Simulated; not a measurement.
# 6 H2O + 1 CO2 in a periodic box: molecular dynamics, part 2 of 3

The plan is to see how the packed molecules move, order and perhaps react. The start is relaxed first. Runs: 300 steps of 0.5 fs under a Langevin thermostat at 1000 K; 400 steps of 0.5 fs at constant energy, with velocities drawn for 1000 K. The molecules were packed at random to 1.141 g/cm³.

DFT PBE, plane waves, PAW, scalar-relativistic, no spin polarisation. Earlier steps stand in the parts before.

**6. What the atoms did**

One step in 12; energies are changes from step 0; msd is the mean square displacement from the start, the centre of mass held:

```
time (fs)  T (K)  potential energy change (meV/atom)  msd H (Å²)  msd O (Å²)  msd C (Å²)
      0.0    952                                 0.0       0.000       0.000       0.000
      6.0    624                                54.9       0.055       0.002       0.004
     12.0    427                                91.0       0.147       0.007       0.007
     18.0    693                                84.5       0.229       0.014       0.003
     24.0    794                                73.7       0.294       0.026       0.002
     30.0    838                                84.5       0.394       0.039       0.003
     36.0    861                                82.9       0.453       0.049       0.005
     42.0    956                                75.4       0.594       0.062       0.005
     48.0   1123                                86.9       0.704       0.076       0.003
     54.0    907                               114.0       0.813       0.099       0.009
     60.0    957                               112.0       0.940       0.114       0.024
     66.0    821                               109.9       0.958       0.125       0.052
     72.0    780                               112.4       0.937       0.135       0.068
     78.0    922                               111.1       0.870       0.138       0.058
     84.0   1000                               102.8       0.809       0.140       0.052
     90.0   1036                                91.8       0.767       0.151       0.040
     96.0   1364                                73.8       0.782       0.167       0.057
    102.0   1180                               100.5       0.784       0.191       0.068
    108.0    906                               126.7       0.717       0.221       0.059
    114.0   1078                                92.8       0.829       0.256       0.054
    120.0   1016                               120.9       0.963       0.286       0.057
    126.0   1146                               106.6       1.002       0.314       0.062
    132.0   1032                               151.1       1.201       0.334       0.079
    138.0   1230                               103.7       1.222       0.349       0.134
    144.0   1195                                87.5       1.169       0.363       0.147
    150.0    889                               134.9       1.245       0.372       0.115
```

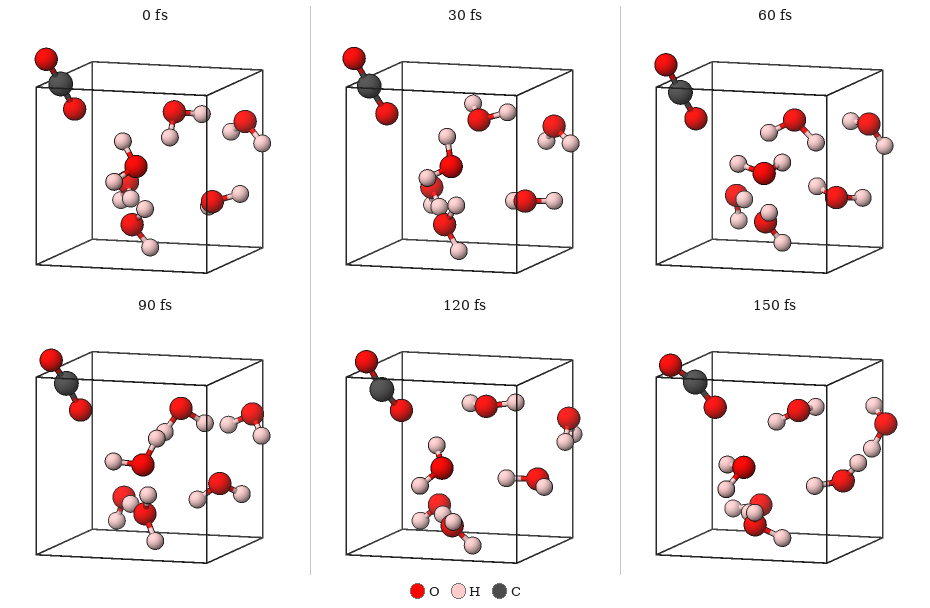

Six frames of the run, seen slightly off an axis. Each atom of the cell is drawn once. Atoms are followed across the cell's faces. Sticks are the contacts of the first frame, kept unless stretched by 40 %.

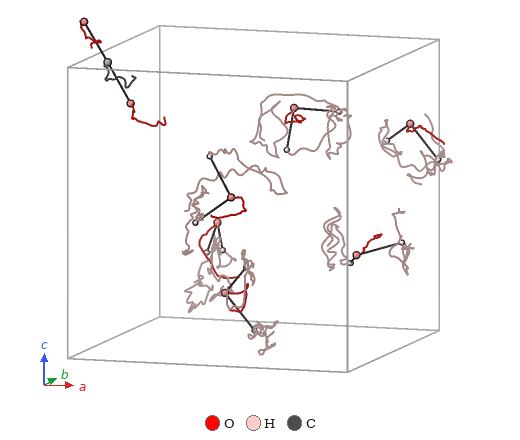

The track of every atom over the whole run, drawn from its starting place (pale balls).

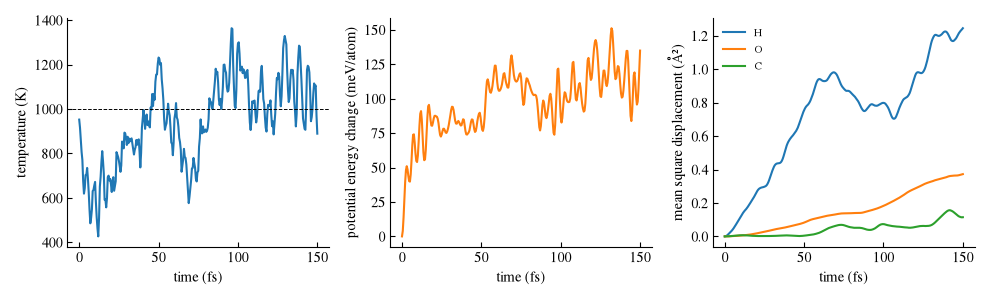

Traces against time; each panel has its own scale. The dashed line is the set temperature.

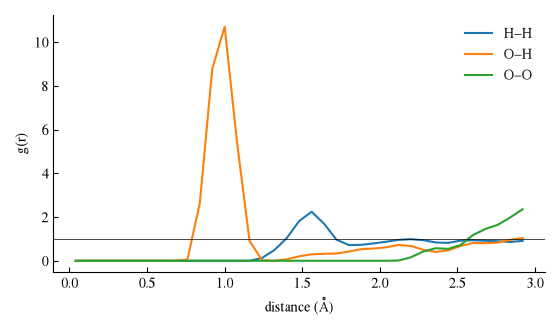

Pair distribution functions over the second half of the run, in bins of 0.08 Å, lightly smoothed, out to 3.0 Å.

First peaks of g(r) (not always the tallest), and, where a minimum follows, the mean number of second-named atoms round a first-named one up to the next minimum:

```
pair  peak (Å)  height  minimum (Å)  neighbours
 H–H      1.56     2.2         1.80         1.1
 O–H      1.00    10.7         1.32         1.5
```

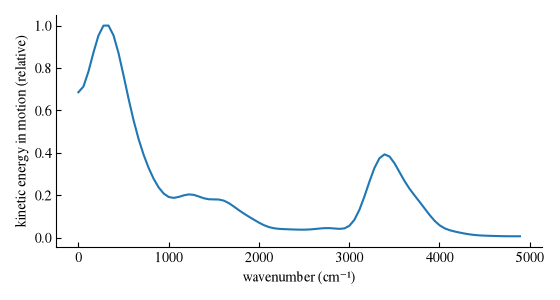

Power spectrum of the mass-weighted velocities; a run of 150 fs resolves no finer than about 440 cm⁻¹.

Maxima of the velocity power spectrum (cm⁻¹, relative height; resolution about 440 cm⁻¹): 330 (100), 3390 (39).

**7. Positions and forces**

Extended XYZ, with forces in eV/Å:

```xyz
21
Lattice="6.050 0.000 0.000 0.000 6.050 0.000 0.000 0.000 6.050" Properties=species:S:1:pos:R:3:forces:R:3 pbc="T T T" time_fs=30.0 T=838 dE=1.7738
O     2.413    2.786    0.948    1.966   -2.230    1.174
H     2.929    2.742    0.080   -0.357    0.073    0.807
H     2.991    2.283    1.702   -1.460    1.491   -1.968
O     5.492    5.230    4.097   -0.707    1.193    0.398
H     5.011    5.864    3.483    0.511   -0.846    0.727
H     6.208    4.830    3.601    0.348   -0.032   -0.678
O     1.296    4.798    1.882    0.903    0.184   -1.545
H     1.085    5.465    1.176    0.069   -0.535    0.861
H     1.822    3.993    1.356   -0.622    0.993    1.117
O     5.022    3.538    1.765   -1.144    1.239   -0.776
H     4.374    4.298    1.635    0.973   -1.339    0.352
H     5.892    4.018    1.747   -0.129   -0.239    0.171
O     3.458    3.319    4.487    1.315    0.224    1.831
H     2.989    4.095    4.912    1.173   -0.786   -0.729
H     4.459    3.350    4.791   -2.565    0.794   -1.046
O     3.293    0.811    3.252    0.787    1.524    1.967
H     3.052    1.109    4.212    0.197   -0.599   -2.605
H     2.660    0.184    2.922   -1.181   -0.976   -0.020
C     0.162    1.498    5.749    1.350    1.023   -1.754
O    -0.200    0.967    6.748    0.449    0.735   -1.872
O     0.606    2.048    4.747   -1.877   -1.890    3.590
21
Lattice="6.050 0.000 0.000 0.000 6.050 0.000 0.000 0.000 6.050" Properties=species:S:1:pos:R:3:forces:R:3 pbc="T T T" time_fs=60.0 T=957 dE=2.3527
O     2.836    2.682    1.081   -1.129   -2.921    2.334
H     3.316    3.029    0.339    1.106   -0.189   -0.811
H     3.254    1.772    1.541   -1.056    2.859   -1.821
O     5.675    5.190    4.183    0.020    1.338   -0.575
H     4.858    5.732    4.167   -0.257   -0.445    0.361
H     6.091    5.616    3.399    0.322   -0.666    0.258
O     1.072    4.917    1.576   -1.138    3.258    0.179
H     1.035    5.261    0.673    0.111   -0.027   -0.077
H     1.593    4.158    1.574    1.957   -2.905   -0.256
O     5.044    3.605    1.877    1.707    0.855   -0.003
H     4.231    3.991    2.169   -1.185    0.541   -0.217
H     5.706    4.418    1.782   -0.851   -1.960    0.304
O     3.651    3.318    4.493    1.691   -0.081   -1.387
H     2.828    3.060    4.058   -0.271    0.351   -0.054
H     4.403    3.349    3.757   -1.385    0.427    1.621
O     3.378    0.871    3.011   -1.493    2.179    0.777
H     3.715    1.804    3.267    0.093   -1.843   -0.153
H     2.404    1.057    3.267    1.587   -0.974   -0.575
C     0.195    1.527    5.530    0.111    0.416    0.602
O    -0.138    0.974    6.535    0.563    1.222   -2.273
O     0.543    2.138    4.562   -0.503   -1.434    1.766
21
Lattice="6.050 0.000 0.000 0.000 6.050 0.000 0.000 0.000 6.050" Properties=species:S:1:pos:R:3:forces:R:3 pbc="T T T" time_fs=90.0 T=1036 dE=1.9286
O     2.866    2.512    1.038    2.117   -2.623   -0.806
H     3.358    2.136    0.188   -1.430    1.445    2.186
H     3.205    1.828    1.786   -1.034    1.339   -1.526
O     5.698    5.511    4.142   -1.005   -0.685   -1.695
H     4.767    5.751    3.700    2.784   -0.863    0.396
H     6.219    4.898    3.512   -1.538    1.354    0.836
O     1.323    4.960    1.175   -0.125    1.097    2.568
H     0.998    5.175    0.335   -0.768    0.689   -2.206
H     1.812    4.167    1.089    1.256   -2.018   -0.309
O     5.176    3.563    2.027    1.125    0.659    0.608
H     4.418    3.468    1.460   -1.262   -0.287   -0.708
H     5.729    4.255    1.594    0.163   -0.284    0.178
O     3.889    3.298    4.565    0.136    1.545   -3.282
H     3.318    3.278    3.735   -0.109   -0.604    1.490
H     4.536    3.908    4.001   -0.276   -1.439    1.996
O     3.378    0.748    2.982   -0.175   -0.389    1.085
H     3.743    1.131    3.841   -1.048    0.033   -1.059
H     2.455    0.378    3.109    1.093    0.569    0.092
C     0.354    1.683    5.482    0.510    0.219   -1.621
O     0.036    1.010    6.352   -0.965   -0.704    2.230
O     0.678    2.228    4.508    0.552    0.947   -0.453
21
Lattice="6.050 0.000 0.000 0.000 6.050 0.000 0.000 0.000 6.050" Properties=species:S:1:pos:R:3:forces:R:3 pbc="T T T" time_fs=120.0 T=1016 dE=2.5379
O     2.844    2.284    0.663    0.456   -2.896    2.253
H     3.484    2.545   -0.019    0.067    0.187   -0.759
H     3.190    1.338    0.943   -1.122    2.515   -0.149
O     5.875    5.638    3.984    0.329    1.543   -1.138
H     5.794    6.399    3.332   -0.269   -0.750    1.175
H     5.976    4.965    3.281   -0.168   -0.902    0.051
O     1.501    4.997    0.920   -0.875    1.642   -0.405
H     0.740    5.274    0.305    1.641   -1.110    1.053
H     1.899    4.144    0.740   -0.208   -0.814   -0.412
O     5.391    3.758    2.161   -4.436    0.939    0.279
H     4.415    3.367    2.200    2.360    1.155   -0.025
H     5.876    2.990    2.026    1.898   -2.408   -0.524
O     3.773    3.135    4.652    0.260    0.181   -0.647
H     2.999    3.796    4.630    2.543   -0.414    0.032
H     4.735    3.385    4.794   -2.021    1.181   -0.604
O     3.102    0.400    2.907    2.721   -1.685   -2.434
H     2.757    0.880    3.600   -1.761    1.686    2.159
H     2.468   -0.045    2.340   -1.027   -0.200   -0.021
C     0.580    1.590    5.298    0.449    0.915    1.061
O     0.174    1.165    6.286   -1.344   -1.389    1.502
O     1.042    2.289    4.507    0.509    0.623   -2.447
21
Lattice="6.050 0.000 0.000 0.000 6.050 0.000 0.000 0.000 6.050" Properties=species:S:1:pos:R:3:forces:R:3 pbc="T T T" time_fs=150.0 T=889 dE=2.8329
O     2.687    2.002    0.727    1.522    2.657   -1.276
H     3.548    2.322    0.270   -1.960   -0.612    0.289
H     2.918    1.269    1.257    0.782   -1.789    1.378
O     6.190    5.450    3.837    0.771   -0.705   -1.113
H     5.607    5.974    4.350   -1.161    0.953    0.985
H     5.716    5.388    2.979    0.004   -0.201    0.291
O     1.882    5.070    0.927   -4.192   -3.581   -1.611
H     0.839    5.261    0.730    3.346   -0.480    0.663
H     1.842    3.990    0.824    0.488    3.372    0.405
O     5.247    3.719    2.098   -1.733   -2.074   -1.070
H     4.479    2.987    1.994    2.514    2.220    0.751
H     5.879    3.409    2.782   -0.674   -0.259   -0.152
O     3.808    3.282    4.491    0.218    0.656    0.286
H     2.970    3.456    4.046   -0.598   -0.484   -0.012
H     4.112    4.210    4.495    0.508   -0.192    0.120
O     2.941    0.007    2.984   -0.598    1.683    0.119
H     2.159    0.612    2.956    0.732    0.331    1.475
H     2.482   -0.488    2.288    0.443   -1.723   -0.932
C     0.665    1.701    5.538    4.209    3.255   -5.480
O    -0.017    1.109    6.164   -5.482   -4.532    6.243
O     1.217    2.169    4.638    0.861    1.504   -1.360
```

Reading of run 1. Against a set 1000 K the second half averages 1073 K with a spread of 122 K (in equilibrium 21 atoms would scatter by about 178 K, over a far longer run). Over the second half H atoms stand 1.0 Å (root mean square) from where they began, and the farthest move is 2.0 Å.

**8. Run 2**

400 steps of 0.5 fs at constant energy, with velocities drawn for 1000 K, starting from the last frame of an earlier run, with new velocities.

The input, input.yaml:

```yaml
accuracy: low
crystal:
  lattice:
    - [6.049589, 0.0, 0.0]
    - [0.0, 6.049589, 0.0]
    - [0.0, 0.0, 6.049589]
  atoms:
    - { symbol: O, position: [0.44418736, 0.33096175, 0.12010871] }
    - { symbol: H, position: [0.58653678, 0.38381223, 0.04465153] }
    - { symbol: H, position: [0.48227311, 0.20975026, 0.20777191] }
    - { symbol: O, position: [1.02320788, 0.90089146, 0.63417825] }
    - { symbol: H, position: [0.92690126, 0.98744202, 0.71906465] }
    - { symbol: H, position: [0.94487236, 0.89057433, 0.49237125] }
    - { symbol: O, position: [0.31100944, 0.83808711, 0.15326483] }
    - { symbol: H, position: [0.13862157, 0.86971586, 0.12062708] }
    - { symbol: H, position: [0.30447537, 0.65962194, 0.13618577] }
    - { symbol: O, position: [0.86739705, 0.61482159, 0.34687299] }
    - { symbol: H, position: [0.74045341, 0.49374089, 0.32958068] }
    - { symbol: H, position: [0.97183909, 0.56358956, 0.45978698] }
    - { symbol: O, position: [0.6294194, 0.54248153, 0.74234951] }
    - { symbol: H, position: [0.49092201, 0.57132145, 0.66875683] }
    - { symbol: H, position: [0.67966475, 0.69587865, 0.74302968] }
    - { symbol: O, position: [0.48619559, 0.0011803, 0.49328452] }
    - { symbol: H, position: [0.35687923, 0.1012259, 0.48868515] }
    - { symbol: H, position: [0.41034381, -0.080731, 0.3781928] }
    - { symbol: C, position: [0.10987866, 0.28112011, 0.91538508] }
    - { symbol: O, position: [-0.00273747, 0.18330039, 1.0189477] }
    - { symbol: O, position: [0.2012032, 0.35846443, 0.76672665] }
basis:
  ecutwfc: 420.0
kpoints:
  mp_grid: { grid: [1, 1, 1] }
hamiltonian:
  xc: pbe
scf:
  occupations: { method: fermi_dirac, width: 0.05 }
  lower_state_search: "off"
md:
  timestep: 0.5
  n_steps: 400
  ensemble: nve
  temperature: 1000.0
  initial_velocities: maxwell_boltzmann
  seed: 119678
```

Started as:

```sh
dft run input.yaml --threads 1 --pin off --max-ram 3072MiB --backend cpu --events-out ev --progress --plain --runs-dir out
```

Output (excerpt; [...] marks lines left out):

```text
Warning: md: disabling space-group detection — thermal motion breaks the input geometry's symmetry, so no spatial operation reduces the k-mesh or symmetrises the density; time reversal is kept, so that k and −k are solved as one point where they differ and the mesh holds both, and exact [...]
Warning: RAYON_NUM_THREADS=1 ignored (pool sized by the plan → 1); use --threads N
[...]
Pseudopotentials: kind: paw
Pseudopotential: O, paw, valence charge 6, recommended cutoff 420 eV (normal), O.paw
Pseudopotential: H, paw, valence charge 1, recommended cutoff 420 eV (normal), H.paw
[...]
md step     8: t =     4.00 fs  T =  1167.6 K  F+E_penalty+E_count = -4979.91098246 eV  E_kin = 3.018597 eV  conserved = -4976.89238541 eV  (5 SCF iters)
[...]
md step    12: t =     6.00 fs  T =  1163.5 K  F+E_penalty+E_count = -4979.90564122 eV  E_kin = 3.007929 eV  conserved = -4976.89771270 eV  (5 SCF iters)
[...]
md step    14: t =     7.00 fs  T =  1149.4 K  F+E_penalty+E_count = -4979.86525428 eV  E_kin = 2.971456 eV  conserved = -4976.89379819 eV  (5 SCF iters)
md step    15: t =     7.50 fs  T =  1139.8 K  F+E_penalty+E_count = -4979.83979344 eV  E_kin = 2.946689 eV  conserved = -4976.89310422 eV  (5 SCF iters)
```

**9. More of the same log: dynamics from the last frame of the run before**

Output, continued (excerpt; [...] marks lines left out):

```text
md step    16: t =     8.00 fs  T =  1134.3 K  F+E_penalty+E_count = -4979.82649133 eV  E_kin = 2.932473 eV  conserved = -4976.89401836 eV  (5 SCF iters)
[...]
md step    29: t =    14.50 fs  T =   960.6 K  F+E_penalty+E_count = -4979.37741539 eV  E_kin = 2.483471 eV  conserved = -4976.89394478 eV  (6 SCF iters)
[...]
  atom   4  O     -0.08948406    -2.97708594     1.20375309
  atom   5  H     -1.25753350     1.45910491    -0.50838669
  atom   6  H      1.15190010     1.60992405    -0.76351266
  atom   7  O      0.65615308    -0.21307458     2.33682318
  atom   8  H     -0.19105721    -0.33039894    -3.19053980
[...]
--- MD trajectory: 400 steps, t = 0.0 → 200.0 fs ---
  final state: T = 944.7 K   F+E_penalty+E_count = -4979.33494186 eV   E_kin = 2.442192 eV
  conserved energy: peak-to-peak 2.403e-2 eV (1.144e-3 eV/atom) over 200.0 fs
```

It took 7.8 min on 1 thread of Arm Neoverse V1, shared host; peak memory 0.33 GiB.

**10. Frames and traces**

One step in 21; energies are changes from step 0; msd is the mean square displacement from the start, the centre of mass held:

```
time (fs)  T (K)  potential energy change (meV/atom)  total energy change (meV/atom)  msd H (Å²)  msd O (Å²)  msd C (Å²)
      0.0   1000                                 0.0                            0.00       0.000       0.000       0.000
     10.5   1079                                -9.5                            0.20       0.183       0.014       0.029
     21.0   1253                               -31.7                           -0.55       0.515       0.047       0.061
     31.5   1226                               -28.1                           -0.17       0.879       0.096       0.046
     42.0   1120                               -14.6                            0.23       1.255       0.170       0.051
     52.5   1027                                -3.5                           -0.24       1.493       0.235       0.114
     63.0    951                                 5.6                           -0.34       1.578       0.306       0.205
     73.5    951                                 6.1                            0.07       1.667       0.336       0.240
     84.0   1071                                -8.6                            0.09       1.696       0.352       0.245
     94.5   1043                                -5.3                            0.05       1.724       0.361       0.264
    105.0   1122                               -15.4                           -0.37       1.762       0.364       0.282
    115.5    948                                 6.3                           -0.10       2.009       0.381       0.322
    126.0   1102                               -12.6                            0.01       2.271       0.399       0.313
    136.5   1071                                -8.8                           -0.07       2.483       0.432       0.263
    147.0   1064                                -8.1                           -0.17       2.409       0.472       0.220
    157.5   1224                               -27.9                           -0.31       2.310       0.519       0.241
    168.0   1044                                -5.7                           -0.25       2.164       0.602       0.276
    178.5    967                                 4.3                            0.24       2.447       0.674       0.372
    189.0    805                                24.0                            0.07       2.515       0.786       0.460
    199.5    982                                 2.1                           -0.05       2.819       0.858       0.382
    200.0    945                                 6.9                            0.05       2.824       0.860       0.385
```

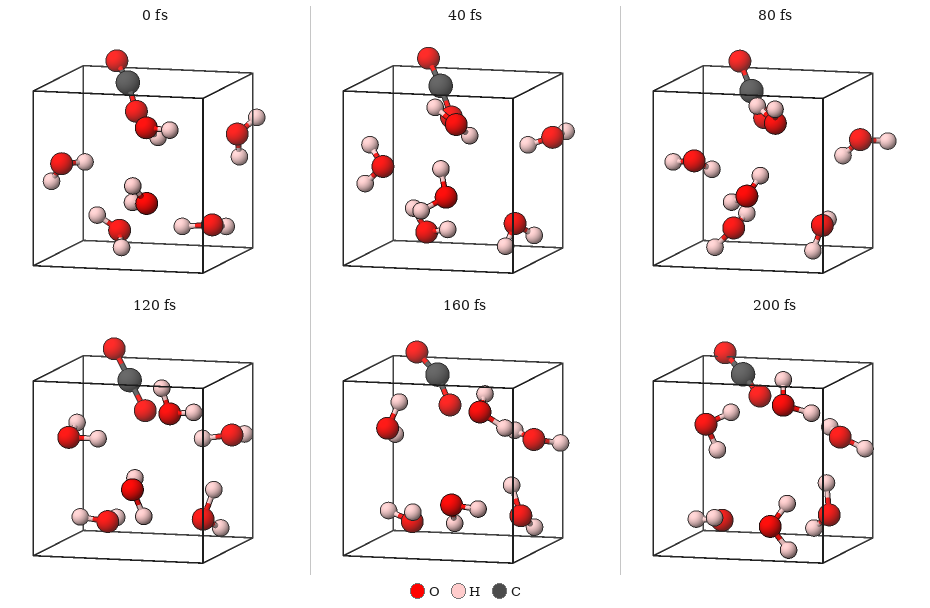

Six frames of the run, seen slightly off an axis. Each atom of the cell is drawn once. Atoms are followed across the cell's faces. Sticks are the contacts of the first frame, kept unless stretched by 40 %.

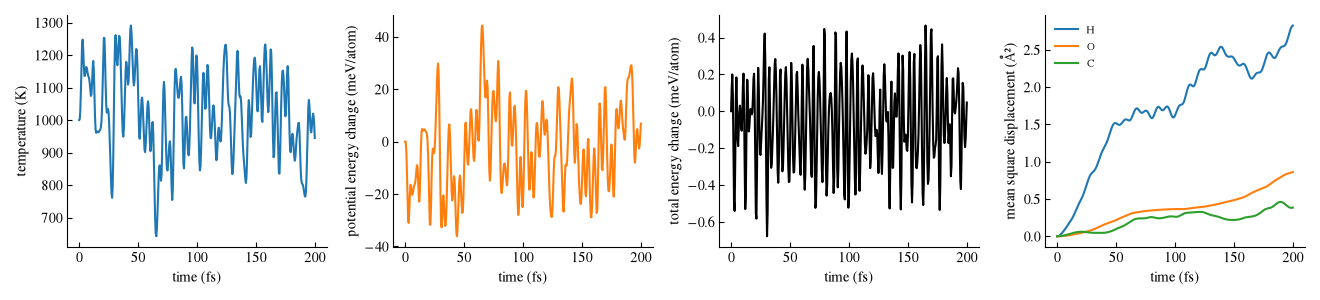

Traces against time; each panel has its own scale.

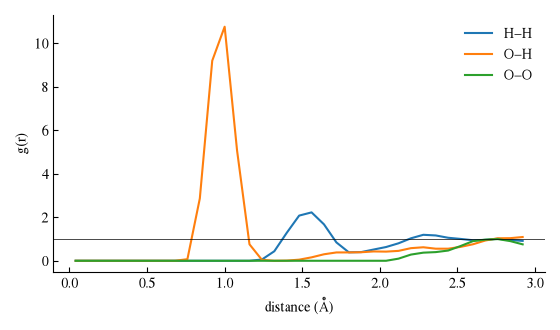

Pair distribution functions over the second half of the run, in bins of 0.08 Å, lightly smoothed, out to 3.0 Å.

First peaks of g(r) (not always the tallest), and, where a minimum follows, the mean number of second-named atoms round a first-named one up to the next minimum:

```
pair  peak (Å)  height  minimum (Å)  neighbours
 H–H      1.56     2.2         1.80         1.1
 O–H      1.00    10.8         1.32         1.5
```

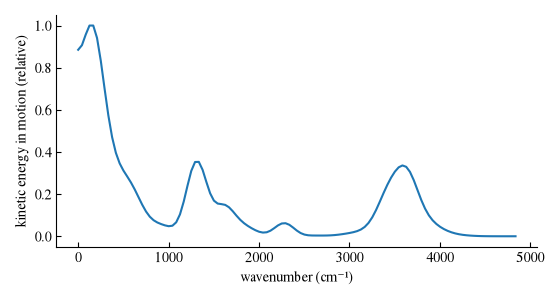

Power spectrum of the mass-weighted velocities; a run of 200 fs resolves no finer than about 330 cm⁻¹.

(Continued in part 3 of 3.)
